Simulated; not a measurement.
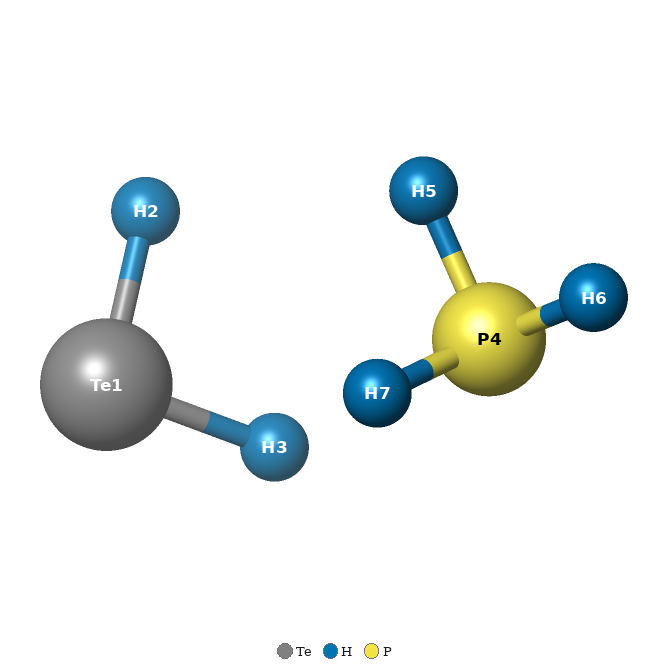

The geometry was computed by an optimisation with PBE0-D4/def2-TZVP.

Give these bond angles: H2–Te1–H3, H5–P4–H6, H5–P4–H7, H6–P4–H7.

| angle | degrees |
| --- | --- |
| H2–Te1–H3 | 90.4 |
| H5–P4–H6 | 93.4 |
| H5–P4–H7 | 93.3 |
| H6–P4–H7 | 93.4 |

The PBE0-D4/def2-TZVP relaxation behind this (7 atoms in its input) needed 66 s (wall time) on 2 threads (processor not recorded). The program was a development build.
